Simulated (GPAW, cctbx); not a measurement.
# Where the spherical-atom model fails for TiC

TiC in the cubic space group Fm3̄m, with a = 4.336 Å. X-ray intensities were simulated from a PBE density from GPAW (a 550 eV cutoff and 9 × 9 × 9 k-points), with known thermal motion and noise (60,000 counts for the strongest reflection, and 0.5 % on top), and then refined in cctbx with spherical atoms, as is usual. The goodness of fit tells how far the misfit exceeds the noise, for three ranges of the data; d is the spacing of the reflecting planes.

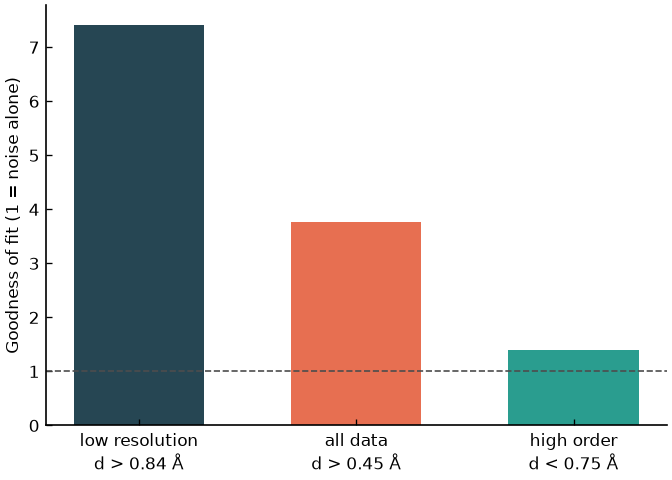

With the low-resolution data alone the goodness of fit is 7.4, with the high-order data 1.4. The shared and shifted outer electrons show at low angles; at high angles the cores do nearly all of the scattering, and they stay spherical. In all three fits the displacement parameters stay within 5 % or three standard uncertainties of the true ones.

Wall times of the underlying runs (TiC), on shared hosts:

| program | run | level | atoms | k-mesh | cutoff | hardware | runs | wall time |
| --- | --- | --- | --- | --- | --- | --- | --- | --- |
| GPAW | SCF and density | PBE | 2 | 9×9×9 | 550 eV | 4 MPI ranks of Arm Neoverse V2 | 1 | 6.2 s |
| cctbx | simulated reflections | – | – | – | – | 1 thread of Arm Neoverse V2 | 1 | 0.27 s |
| cctbx | refinement | – | – | – | – | 1 thread of Arm Neoverse V2 | 3 | 0.51 to 0.57 s each |

Each time is that of one step. Some steps read the files of earlier runs, which need not all be listed here.
